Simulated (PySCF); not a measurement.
**Run report: C4H8F2, geometry relaxation**

System: C4H8F2.
Method: PBE0-D3(BJ)/def2-SVP geometry optimisation from a GFN2-xTB Hessian, gas phase (PySCF 2.14.0).

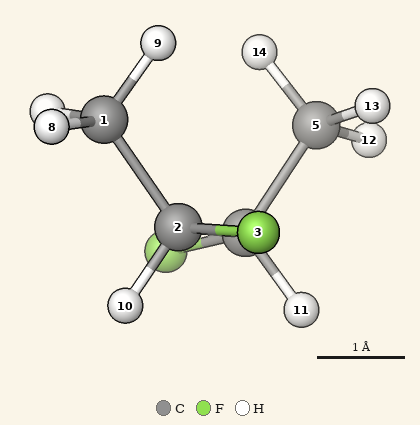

The structure as given in the input (ball-and-stick view, seen at a tilt; atoms are numbered from 1 in the order of the input). Bond lengths as drawn: C–C 1.52 to 1.54 Å, C–F 1.38 Å and C–H 1.09 to 1.10 Å.

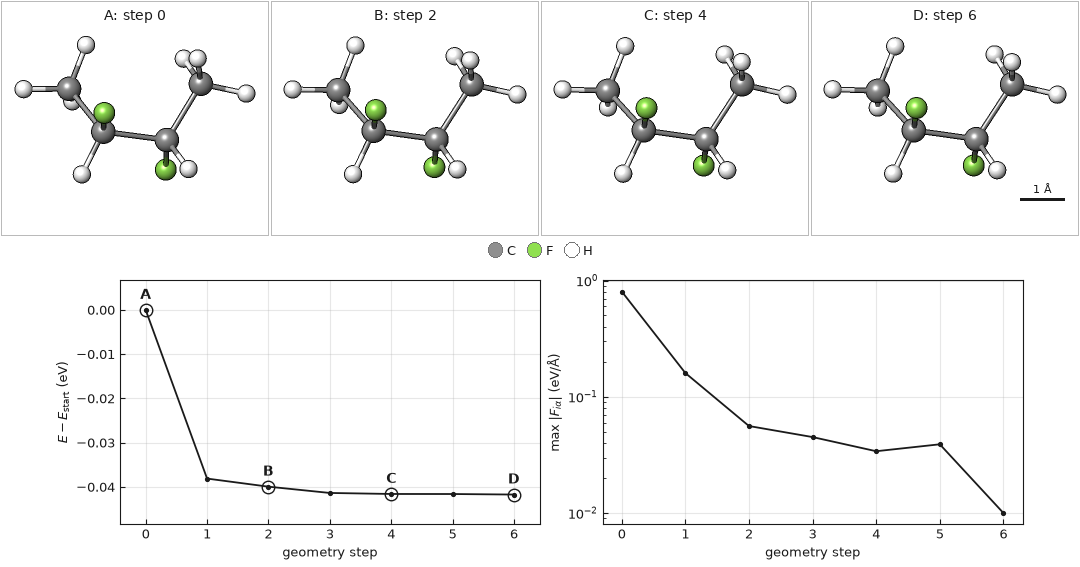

Frames of the relaxation (ball-and-stick view, seen at a tilt) above the curves, on which the letters mark them (steps are counted from 0).

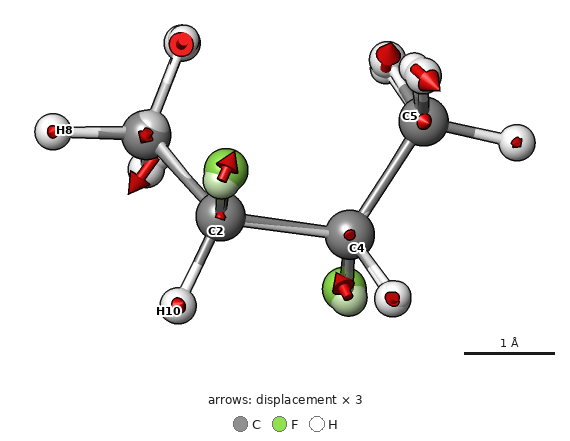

Start (faint) and end (solid) with the displacements as red arrows, magnified 3 times (ball-and-stick view, seen at a tilt). The two geometries are laid on each other by the best rigid fit. The largest moves after the best rigid fit, 0.18 Å, are those of H7 and H13. Largest moves by element: H 0.18 Å, F 0.13 Å, C 0.06 Å. Among the contacts that change: C1–H7 1.086 → 1.099 Å, C1–C2 1.519 → 1.507 Å, C2–C4 1.538 → 1.528 Å, C2–H10 1.098 → 1.104 Å. Over 6 geometry steps the energy falls by 0.042 eV. The largest force component goes from 0.8 to 0.01 eV/Å. (Atoms are counted from 1 in the order of the input.)

The input that produced these results follows, with the program's output.

### Input file
```
{"job": {"kind": "geom", "xc": "PBE0", "basis": "def2-SVP", "d3": "d3bj", "grid": 1, "maxiter": 40}, "charge": 0, "multiplicity": 1}
C      1.313450    -0.694539    -0.640482
C      0.749377     0.664337    -0.263441
F      1.329007     1.098144     0.914387
C     -0.774972     0.681570    -0.058867
C     -1.292414    -0.382608     0.893572
F     -1.358318     0.515139    -1.301351
H      0.780106    -1.074477    -1.507148
H      2.368748    -0.601489    -0.883115
H      1.209301    -1.390036     0.187686
H      1.007323     1.414112    -1.023540
H     -1.069224     1.682635     0.283888
H     -2.352589    -0.228083     1.076640
H     -0.754372    -0.313501     1.834676
H     -1.156101    -1.371678     0.464929
```

The first line tells a small driver script what to run in PySCF; the rest is the geometry in Å.

Launch command:
```bash
OMP_NUM_THREADS=1 python <driver script> task.json out
```

### Log
```
step      E/eV     max force
  0     -9695.04526   0.8597
  1     -9695.08336   0.1762
  2     -9695.08519   0.0598
  3     -9695.08661   0.0541
  4     -9695.08684   0.0416
  5     -9695.08685   0.0494
  6     -9695.08697   0.0112
```

### Trajectory as extended XYZ (Å, eV, eV/Å), 7 frames, from step=0 to step=6
```
14
Properties=species:S:1:pos:R:3:forces:R:3 step=0 energy=-9695.04526
C     1.3134   -0.6945   -0.6405   -0.2410   0.8040   0.1640
C     0.7494    0.6643   -0.2634   -0.1190  -0.2330   0.2050
F     1.3290    1.0981    0.9144   -0.0440  -0.1010   0.1280
C    -0.7750    0.6816   -0.0589    0.1280  -0.2950  -0.0840
C    -1.2924   -0.3826    0.8936    0.2140   0.6590  -0.5090
F    -1.3583    0.5151   -1.3014    0.0510  -0.1350  -0.0700
H     0.7801   -1.0745   -1.5071   -0.2000  -0.2060  -0.3710
H     2.3687   -0.6015   -0.8831    0.4090   0.0000  -0.1070
H     1.2093   -1.3900    0.1877   -0.0580  -0.3130   0.3050
H     1.0073    1.4141   -1.0235   -0.1150   0.0490  -0.2460
H    -1.0692    1.6826    0.2839    0.1060   0.1630   0.1960
H    -2.3526   -0.2281    1.0766   -0.4090   0.0290   0.0980
H    -0.7544   -0.3135    1.8347    0.2050  -0.0080   0.4200
H    -1.1561   -1.3717    0.4649    0.0710  -0.4120  -0.1290
14
Properties=species:S:1:pos:R:3:forces:R:3 step=1 energy=-9695.08336
C     1.3184   -0.6744   -0.6876    0.0000  -0.1470   0.0380
C     0.7469    0.6475   -0.2401   -0.0070   0.0190  -0.0170
F     1.2957    1.0102    0.9791   -0.0570  -0.0200  -0.1370
C    -0.7723    0.6576   -0.0724    0.0120   0.0270   0.0160
C    -1.2988   -0.3429    0.9256    0.0060  -0.1580   0.0380
F    -1.3219    0.4147   -1.3203    0.0460   0.0360   0.1210
H     0.8113   -1.0140   -1.6064    0.0500   0.0710   0.1030
H     2.3948   -0.5786   -0.8949   -0.0430  -0.0020   0.0180
H     1.1853   -1.4431    0.0942    0.0210   0.1030  -0.1180
H     0.9991    1.4354   -0.9745    0.0150  -0.0340   0.0670
H    -1.0609    1.6811    0.2322   -0.0090  -0.0580  -0.0410
H    -2.3817   -0.2088    1.0706    0.0540  -0.0090  -0.0130
H    -0.7933   -0.2093    1.8974   -0.0570   0.0120  -0.1390
H    -1.1234   -1.3759    0.5748   -0.0310   0.1600   0.0670
14
Properties=species:S:1:pos:R:3:forces:R:3 step=2 energy=-9695.08519
C     1.3213   -0.6778   -0.6762    0.0110  -0.0470  -0.0240
C     0.7442    0.6471   -0.2498   -0.0060   0.0140  -0.0260
F     1.3028    1.0358    0.9517    0.0190   0.0090   0.0560
C    -0.7715    0.6603   -0.0653    0.0000   0.0190   0.0110
C    -1.3003   -0.3513    0.9185   -0.0090  -0.0110   0.0190
F    -1.3340    0.4434   -1.3078   -0.0160  -0.0120  -0.0460
H     0.8229   -1.0221   -1.5949    0.0200   0.0150   0.0280
H     2.3991   -0.5806   -0.8744   -0.0400   0.0000   0.0070
H     1.1830   -1.4367    0.1085    0.0040   0.0060  -0.0220
H     0.9875    1.4211   -0.9991   -0.0010   0.0050   0.0000
H    -1.0510    1.6791    0.2568    0.0010   0.0020  -0.0050
H    -2.3797   -0.2105    1.0723    0.0150   0.0040  -0.0070
H    -0.7882   -0.2328    1.8841   -0.0040   0.0070   0.0010
H    -1.1368   -1.3754    0.5535    0.0060  -0.0110   0.0070
14
Properties=species:S:1:pos:R:3:forces:R:3 step=3 energy=-9695.08661
C     1.3205   -0.6774   -0.6936   -0.0290   0.0450   0.0080
C     0.7458    0.6428   -0.2420    0.0100  -0.0300   0.0080
F     1.2948    1.0051    0.9738    0.0020  -0.0070   0.0070
C    -0.7718    0.6537   -0.0696   -0.0090  -0.0300   0.0060
C    -1.3003   -0.3428    0.9327    0.0280   0.0320  -0.0200
F    -1.3239    0.4103   -1.3132    0.0000  -0.0110  -0.0040
H     0.8277   -0.9943   -1.6245    0.0150   0.0010   0.0190
H     2.3989   -0.5781   -0.8803    0.0040  -0.0100   0.0020
H     1.1720   -1.4541    0.0709    0.0000   0.0040  -0.0160
H     1.0015    1.4321   -0.9705   -0.0040   0.0000  -0.0140
H    -1.0629    1.6760    0.2292    0.0030   0.0080   0.0120
H    -2.3835   -0.2113    1.0643    0.0020  -0.0100   0.0030
H    -0.8041   -0.1879    1.9023   -0.0200  -0.0090  -0.0260
H    -1.1153   -1.3744    0.5982   -0.0030   0.0170   0.0160
14
Properties=species:S:1:pos:R:3:forces:R:3 step=4 energy=-9695.08684
C     1.3199   -0.6756   -0.6992   -0.0040  -0.0160   0.0020
C     0.7457    0.6412   -0.2405    0.0010  -0.0060   0.0050
F     1.2929    0.9964    0.9785   -0.0040  -0.0040  -0.0100
C    -0.7724    0.6510   -0.0706   -0.0030  -0.0090  -0.0050
C    -1.2995   -0.3388    0.9375    0.0050  -0.0030  -0.0100
F    -1.3221    0.3978   -1.3138    0.0060   0.0010   0.0150
H     0.8372   -0.9812   -1.6395    0.0200   0.0090   0.0340
H     2.4015   -0.5789   -0.8721   -0.0170  -0.0080   0.0050
H     1.1594   -1.4619    0.0543    0.0070   0.0280  -0.0300
H     1.0027    1.4340   -0.9652    0.0000  -0.0030   0.0010
H    -1.0655    1.6749    0.2220   -0.0010  -0.0040  -0.0010
H    -2.3837   -0.2121    1.0649    0.0020  -0.0050   0.0000
H    -0.8081   -0.1743    1.9074   -0.0100  -0.0020  -0.0130
H    -1.1088   -1.3730    0.6142   -0.0020   0.0210   0.0090
14
Properties=species:S:1:pos:R:3:forces:R:3 step=5 energy=-9695.08685
C     1.3190   -0.6749   -0.7016    0.0160   0.0030   0.0170
C     0.7468    0.6402   -0.2390   -0.0020   0.0130   0.0050
F     1.2943    0.9906    0.9812   -0.0060   0.0040  -0.0130
C    -0.7715    0.6507   -0.0699    0.0090   0.0140  -0.0050
C    -1.2997   -0.3369    0.9378   -0.0200  -0.0370   0.0260
F    -1.3204    0.3966   -1.3129    0.0020   0.0040   0.0010
H     0.8331   -0.9798   -1.6377   -0.0190  -0.0080  -0.0390
H     2.3987   -0.5809   -0.8799    0.0220   0.0090   0.0010
H     1.1627   -1.4615    0.0494   -0.0090  -0.0180   0.0240
H     1.0040    1.4347   -0.9620    0.0030  -0.0020   0.0090
H    -1.0643    1.6747    0.2226   -0.0030  -0.0020  -0.0080
H    -2.3868   -0.2186    1.0544    0.0230  -0.0030  -0.0040
H    -0.8193   -0.1636    1.9118   -0.0090   0.0000  -0.0170
H    -1.0974   -1.3718    0.6236   -0.0070   0.0230   0.0050
14
Properties=species:S:1:pos:R:3:forces:R:3 step=6 energy=-9695.08697
C     1.3198   -0.6751   -0.7011    0.0030  -0.0040   0.0000
C     0.7460    0.6404   -0.2401   -0.0010   0.0020  -0.0010
F     1.2936    0.9935    0.9788   -0.0020   0.0020   0.0020
C    -0.7722    0.6502   -0.0703    0.0000   0.0020   0.0000
C    -1.2996   -0.3376    0.9389   -0.0020   0.0030  -0.0040
F    -1.3220    0.3955   -1.3126    0.0010   0.0000  -0.0020
H     0.8401   -0.9769   -1.6428    0.0020   0.0000   0.0000
H     2.4016   -0.5806   -0.8706    0.0000   0.0010   0.0030
H     1.1561   -1.4634    0.0478    0.0000  -0.0010   0.0030
H     1.0029    1.4339   -0.9640    0.0010   0.0010   0.0010
H    -1.0654    1.6743    0.2214   -0.0010   0.0000  -0.0020
H    -2.3846   -0.2152    1.0617   -0.0070   0.0010  -0.0030
H    -0.8134   -0.1679    1.9096    0.0030   0.0030   0.0090
H    -1.1036   -1.3715    0.6212    0.0030  -0.0100  -0.0040
```

### Summary

```tsv
quantity	value
outcome	converged
total energy	−356.287877 hartree
hardware	1 CPU thread, shared host
wall time	43 s
peak memory	0.53 GiB
```

Hardware used: one thread of Intel Xeon Platinum 8124M. The machine was shared with other jobs.
